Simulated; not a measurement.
Molecular dynamics of GaH₅Se (part 2 of 2)

The same run, continued: GaH₅Se; RKS BLYP-D4/def2-SVPD.

Geometry of the input (Å):
```
Ga -0.8133  -0.2434  -0.4533
H  0.6501  -0.2047  -1.3183
H  -1.3342  -1.7064  -0.4156
H  -1.5217  1.1363  -0.5288
H  1.0688  -0.1784  -0.2251
Se 0.9477  -0.1352  1.4918
H  1.0027  1.3317  1.4492
```

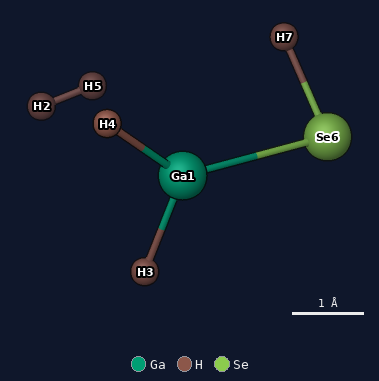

Fig. 1: The geometry at step 78 of the log (ball-and-stick view, seen at a tilt; atoms are numbered from 1 in the order of the input).

**Output, continued**
```
md step    62: t =    31.00 fs  T =  2497.9 K  F+E_penalty+E_count = -117796.58618805 eV  E_kin = 1.614423 eV  conserved = -117795.00049891 eV  (30 SCF iters, 3 dispersion substeps)
md step    63: t =    31.50 fs  T =  2564.7 K  F+E_penalty+E_count = -117796.62792766 eV  E_kin = 1.657582 eV  conserved = -117795.00055951 eV  (31 SCF iters, 3 dispersion substeps)
md step    64: t =    32.00 fs  T =  2628.6 K  F+E_penalty+E_count = -117796.66789524 eV  E_kin = 1.698861 eV  conserved = -117795.00070953 eV  (31 SCF iters, 3 dispersion substeps)
md step    65: t =    32.50 fs  T =  2685.9 K  F+E_penalty+E_count = -117796.70365454 eV  E_kin = 1.735876 eV  conserved = -117795.00088779 eV  (31 SCF iters, 3 dispersion substeps)
md step    66: t =    33.00 fs  T =  2732.2 K  F+E_penalty+E_count = -117796.73236026 eV  E_kin = 1.765848 eV  conserved = -117795.00101563 eV  (31 SCF iters, 3 dispersion substeps)
md step    67: t =    33.50 fs  T =  2764.6 K  F+E_penalty+E_count = -117796.75193960 eV  E_kin = 1.786748 eV  conserved = -117795.00103901 eV  (32 SCF iters, 3 dispersion substeps)
md step    68: t =    34.00 fs  T =  2782.1 K  F+E_penalty+E_count = -117796.76189544 eV  E_kin = 1.798060 eV  conserved = -117795.00096546 eV  (32 SCF iters, 3 dispersion substeps)
md step    69: t =    34.50 fs  T =  2786.1 K  F+E_penalty+E_count = -117796.76318585 eV  E_kin = 1.800667 eV  conserved = -117795.00086236 eV  (32 SCF iters, 3 dispersion substeps)
md step    70: t =    35.00 fs  T =  2778.8 K  F+E_penalty+E_count = -117796.75725704 eV  E_kin = 1.795940 eV  conserved = -117795.00079754 eV  (32 SCF iters, 3 dispersion substeps)
md step    71: t =    35.50 fs  T =  2761.6 K  F+E_penalty+E_count = -117796.74507055 eV  E_kin = 1.784831 eV  conserved = -117795.00077821 eV  (31 SCF iters, 3 dispersion substeps)
md step    72: t =    36.00 fs  T =  2735.2 K  F+E_penalty+E_count = -117796.72699422 eV  E_kin = 1.767756 eV  conserved = -117795.00075369 eV  (31 SCF iters, 3 dispersion substeps)
md step    73: t =    36.50 fs  T =  2700.4 K  F+E_penalty+E_count = -117796.70354843 eV  E_kin = 1.745294 eV  conserved = -117795.00066470 eV  (30 SCF iters, 3 dispersion substeps)
md step    74: t =    37.00 fs  T =  2659.7 K  F+E_penalty+E_count = -117796.67623496 eV  E_kin = 1.718959 eV  conserved = -117795.00050155 eV  (30 SCF iters, 3 dispersion substeps)
md step    75: t =    37.50 fs  T =  2617.0 K  F+E_penalty+E_count = -117796.64768883 eV  E_kin = 1.691350 eV  conserved = -117795.00030211 eV  (32 SCF iters, 3 dispersion substeps)
md step    76: t =    38.00 fs  T =  2577.1 K  F+E_penalty+E_count = -117796.62108042 eV  E_kin = 1.665583 eV  conserved = -117795.00012566 eV  (30 SCF iters, 3 dispersion substeps)
md step    77: t =    38.50 fs  T =  2544.3 K  F+E_penalty+E_count = -117796.59918870 eV  E_kin = 1.644394 eV  conserved = -117795.00002067 eV  (31 SCF iters, 3 dispersion substeps)
md step    78: t =    39.00 fs  T =  2521.1 K  F+E_penalty+E_count = -117796.58366053 eV  E_kin = 1.629412 eV  conserved = -117795.00000975 eV  (31 SCF iters, 3 dispersion substeps)
md step    79: t =    39.50 fs  T =  2507.8 K  F+E_penalty+E_count = -117796.57466564 eV  E_kin = 1.620814 eV  conserved = -117795.00008948 eV  (31 SCF iters, 3 dispersion substeps)
these checks for a lower state are left out or cut short: starts, cluster_reference, orbital_swaps, neighbouring_geometries, increment
1186 factors; their error is unknown
mean field -117796.32266322 eV, -4328.9350126583 hartree, gradient 8.7e-6 eV, S^2 0.000000; 0 other end points of the search recorded, 0 dependent functions left out
the calculation of the forces begins
reference -117796.32305131 eV, -4328.9350269203 hartree; 35, 35 occupied and 84, 84 virtual orbitals, 1186 factors
1186 factors; their error is unknown
mean field -117796.32266322 eV, -4328.9350126583 hartree, gradient 9.1e-6 eV, S^2 0.000000; 1 other end points of the search recorded, 0 dependent functions left out
the calculation of the forces begins
reference -117796.32305131 eV, -4328.9350269203 hartree; 35, 35 occupied and 84, 84 virtual orbitals, 1186 factors
md step    80: t =    40.00 fs  T =  2502.5 K  F+E_penalty+E_count = -117796.57094129 eV  E_kin = 1.617372 eV  conserved = -117795.00022807 eV  (30 SCF iters, 3 dispersion substeps)
Total energy: -117796.57132938 eV, -4328.9441509709 hartree
Atom 0 at    -0.734350    -0.227005    -0.321894 Å, force    -0.723174     0.070241    -1.140428 eV/Å
Atom 1 at     1.008345    -0.137889    -2.801520 Å, force     0.255035     0.134954     0.432133 eV/Å
Atom 2 at    -0.896919    -1.702924    -0.825035 Å, force    -0.178663    -0.328435     0.057037 eV/Å
Atom 3 at    -1.603732     0.859075    -1.300632 Å, force     0.816142    -0.383322     1.039170 eV/Å
Atom 4 at     1.431610     0.062885    -2.174650 Å, force    -0.250495    -0.141605    -0.414577 eV/Å
Atom 5 at     0.862083    -0.148260     1.443652 Å, force     0.003638     1.093454    -0.694244 eV/Å
Atom 6 at     1.176866     1.181937     0.744542 Å, force     0.077518    -0.445288     0.720909 eV/Å
Dipole moment:     0.001171     0.113578    -0.066484 e Å
```

**Trajectory as extended XYZ (Å, eV, eV/Å), 13 of the 81 frames kept, from step=0 to step=80**
```
7
Properties=species:S:1:pos:R:3:forces:R:3 step=0 time_fs=0.0 energy=-117795.97089 temperature=1500.0
Ga   -0.8133   -0.2434   -0.4533   -0.3659  -0.0158  -0.2065
H     0.6501   -0.2047   -1.3183    0.0471  -0.0019  -0.1104
H    -1.3342   -1.7064   -0.4156   -0.0424  -0.1385  -0.0002
H    -1.5217    1.1363   -0.5288   -0.0594   0.1253  -0.0135
H     1.0688   -0.1784   -0.2251    0.2131   0.0101  -0.1364
Se    0.9477   -0.1352    1.4918    0.1792  -0.4125   0.4723
H     1.0027    1.3317    1.4492    0.0285   0.4333  -0.0053
7
Properties=species:S:1:pos:R:3:forces:R:3 step=7 time_fs=3.5 energy=-117795.72966 temperature=1128.4
Ga   -0.8032   -0.2489   -0.4392    0.0466   2.0775  -0.4398
H     0.7656   -0.0635   -1.3518   -0.5036  -0.4518   0.2809
H    -1.3326   -1.6661   -0.4925   -0.2230  -0.6979  -0.0193
H    -1.4898    1.2622   -0.3747    0.3544  -1.0238  -0.1923
H     1.1603   -0.3398   -0.2167    0.0081   0.6824  -0.2015
Se    0.9335   -0.1320    1.4781    0.3015  -1.1346   0.8854
H     1.1748    1.3105    1.4981    0.0159   0.5482  -0.3133
7
Properties=species:S:1:pos:R:3:forces:R:3 step=13 time_fs=6.5 energy=-117795.49742 temperature=769.8
Ga   -0.7945   -0.2511   -0.4277    0.0650   1.9697  -0.4784
H     0.8226    0.0184   -1.3581   -0.5497  -0.6890   0.2943
H    -1.3486   -1.6875   -0.5596   -0.0129  -0.2127   0.0232
H    -1.4338    1.2848   -0.2598    0.2362  -1.1141  -0.3747
H     1.2399   -0.4193   -0.2269   -0.2303   0.9821  -0.0473
Se    0.9218   -0.1305    1.4673    0.7910  -0.3976   1.0381
H     1.3215    1.3369    1.5128   -0.2992  -0.5384  -0.4552
7
Properties=species:S:1:pos:R:3:forces:R:3 step=20 time_fs=10.0 energy=-117795.40606 temperature=629.3
Ga   -0.7844   -0.2507   -0.4151    0.1290   0.4971  -0.7604
H     0.8309    0.0405   -1.3346   -0.4189  -0.6990   0.1840
H    -1.3662   -1.7302   -0.6340    0.3214   0.5235   0.1689
H    -1.3475    1.2004   -0.1659   -0.2912  -0.1665  -0.4163
H     1.3061   -0.4082   -0.2439   -0.5267   0.8838   0.0373
Se    0.9092   -0.1292    1.4562    1.3785  -0.2310   1.2135
H     1.4586    1.3136    1.4816   -0.5921  -0.8080  -0.4270
7
Properties=species:S:1:pos:R:3:forces:R:3 step=27 time_fs=13.5 energy=-117795.40676 temperature=632.3
Ga   -0.7739   -0.2496   -0.4037    0.3889  -0.9268  -1.0973
H     0.7910   -0.0165   -1.2904   -0.1547  -0.3977  -0.0361
H    -1.3492   -1.7192   -0.6894    0.3575   0.5055   0.2442
H    -1.2970    1.1038   -0.1179   -0.9073   1.2967  -0.2347
H     1.3117   -0.2979   -0.2592   -0.7057   0.3347  -0.1337
Se    0.8986   -0.1285    1.4469    1.3450  -1.1084   1.5295
H     1.5322    1.2093    1.4016   -0.3237   0.2960  -0.2718
7
Properties=species:S:1:pos:R:3:forces:R:3 step=33 time_fs=16.5 energy=-117795.46032 temperature=717.4
Ga   -0.7645   -0.2495   -0.3953   -0.0793   0.1534  -0.6727
H     0.7423   -0.1029   -1.2558    0.2368   0.0517  -0.3865
H    -1.3030   -1.6663   -0.7154    0.0958  -0.1715   0.1535
H    -1.3298    1.1214   -0.1021   -0.6458   0.7410  -0.3847
H     1.2526   -0.1700   -0.2849   -0.6434  -0.2786  -0.4428
Se    0.8911   -0.1291    1.4408    1.0215  -1.5910   1.9166
H     1.5644    1.1407    1.3063    0.0145   1.0951  -0.1834
7
Properties=species:S:1:pos:R:3:forces:R:3 step=40 time_fs=20.0 energy=-117795.48889 temperature=766.4
Ga   -0.7537   -0.2490   -0.3865   -1.1157   2.0314   0.2203
H     0.7128   -0.1964   -1.2588    0.5836   0.4717  -0.6828
H    -1.2405   -1.6279   -0.7311   -0.1779  -0.8675  -0.0458
H    -1.4312    1.2092   -0.1279    0.1140  -0.6907  -0.6540
H     1.1173   -0.0513   -0.3659   -0.2238  -0.6704  -0.8667
Se    0.8838   -0.1318    1.4362    1.2567  -0.3469   2.0012
H     1.5947    1.1600    1.1767   -0.4369   0.0724   0.0278
7
Properties=species:S:1:pos:R:3:forces:R:3 step=47 time_fs=23.5 energy=-117795.66248 temperature=1040.9
Ga   -0.7448   -0.2454   -0.3773   -2.1075   1.4071   0.6797
H     0.7453   -0.2393   -1.3407    0.3083   0.4167  -0.9774
H    -1.1932   -1.6758   -0.7498    0.0296  -0.1861  -0.0429
H    -1.5239    1.2275   -0.2275    0.4637  -1.0436  -0.6338
H     0.9620   -0.0041   -0.5452    0.8345  -0.3601  -0.8053
Se    0.8783   -0.1351    1.4346    1.1409   0.5039   1.5475
H     1.5770    1.1918    1.0498   -0.6695  -0.7379   0.2322
7
Properties=species:S:1:pos:R:3:forces:R:3 step=53 time_fs=26.5 energy=-117796.04365 temperature=1639.0
Ga   -0.7399   -0.2404   -0.3685   -2.0739  -0.0822   0.7531
H     0.8029   -0.2397   -1.5044   -0.0617   0.0151  -1.3993
H    -1.1515   -1.7382   -0.7697    0.1710   0.5403   0.0487
H    -1.5642    1.1516   -0.3718    0.3363  -0.5437  -0.4730
H     0.8986    0.0034   -0.7691    1.3694   0.1886  -0.1116
Se    0.8750   -0.1374    1.4350    0.5881   0.2356   0.9624
H     1.5033    1.1602    0.9604   -0.3293  -0.3537   0.2197
7
Properties=species:S:1:pos:R:3:forces:R:3 step=60 time_fs=30.0 energy=-117796.50031 temperature=2360.2
Ga   -0.7371   -0.2347   -0.3572   -0.6587  -1.4495   0.5123
H     0.8669   -0.2302   -1.8203   -0.0481   0.2520   0.1368
H    -1.0858   -1.7567   -0.7875    0.1060   0.5980   0.0965
H    -1.5809    1.0140   -0.5920   -0.2066   0.5844  -0.3574
H     0.9598    0.0222   -1.0646    0.6422  -0.1307  -0.9075
Se    0.8718   -0.1399    1.4369   -0.1337  -0.6608   0.5882
H     1.3867    1.0970    0.8758    0.2988   0.8066  -0.0690
7
Properties=species:S:1:pos:R:3:forces:R:3 step=67 time_fs=33.5 energy=-117796.75194 temperature=2764.6
Ga   -0.7356   -0.2312   -0.3449   -0.1927  -0.8522   0.2583
H     0.9245   -0.1986   -2.1474   -0.1460  -0.0686  -0.3973
H    -1.0086   -1.7125   -0.7958   -0.0754  -0.0920  -0.0221
H    -1.6133    0.9311   -0.8541    0.0144   0.5076  -0.1062
H     1.1013    0.0335   -1.4443    0.3015   0.1094   0.1347
Se    0.8685   -0.1432    1.4396   -0.1202  -0.0356  -0.0816
H     1.2965    1.1106    0.7893    0.2184   0.4314   0.2141
7
Properties=species:S:1:pos:R:3:forces:R:3 step=73 time_fs=36.5 energy=-117796.70355 temperature=2700.4
Ga   -0.7346   -0.2294   -0.3340   -0.5621   0.2635  -0.3796
H     0.9621   -0.1722   -2.4517   -0.0312   0.0195   0.0161
H    -0.9481   -1.6793   -0.8044   -0.1885  -0.6450  -0.1231
H    -1.6393    0.9054   -1.0876    0.6264  -0.1748   0.5376
H     1.2525    0.0483   -1.7752    0.0719  -0.0127  -0.0734
Se    0.8655   -0.1462    1.4419    0.0780   0.9938  -0.6891
H     1.2400    1.1631    0.7345    0.0055  -0.4443   0.7114
7
Properties=species:S:1:pos:R:3:forces:R:3 step=80 time_fs=40.0 energy=-117796.57094 temperature=2502.5
Ga   -0.7343   -0.2270   -0.3219   -0.7232   0.0702  -1.1404
H     1.0083   -0.1379   -2.8015    0.2550   0.1350   0.4321
H    -0.8969   -1.7029   -0.8250   -0.1787  -0.3284   0.0570
H    -1.6037    0.8591   -1.3006    0.8161  -0.3833   1.0392
H     1.4316    0.0629   -2.1747   -0.2505  -0.1416  -0.4146
Se    0.8621   -0.1483    1.4437    0.0036   1.0935  -0.6942
H     1.1769    1.1819    0.7445    0.0775  -0.4453   0.7209
```

**Summary**

```csv
quantity,value
outcome,finished
mean temperature over the second half,2013 K
trajectory,"80 steps, 40 fs"
ensemble,nvt_nose_hoover
temperature in the input,1500 K
time step,0.5 fs
potential energy (last step),−117796.5713 eV
mean-field energy (last step),−117796.3231 eV
dispersion energy (last step),−0.2483 eV
SCF solution under orbital rotations (last step),stable
largest force (length of the vector) (last step),1.376 eV/Å
dipole moment (last step),0.63 D
hardware,"2 threads of Arm Neoverse V2, 23 GiB of memory available, shared host"
wall time,2.9 min (CPU time 5.6 min)
peak memory,0.36 GiB
```

**Notes**

So short a trajectory is not equilibrated. The mean temperature stays far from the 1500 K of the thermostat over the second half: the run isn't equilibrated.
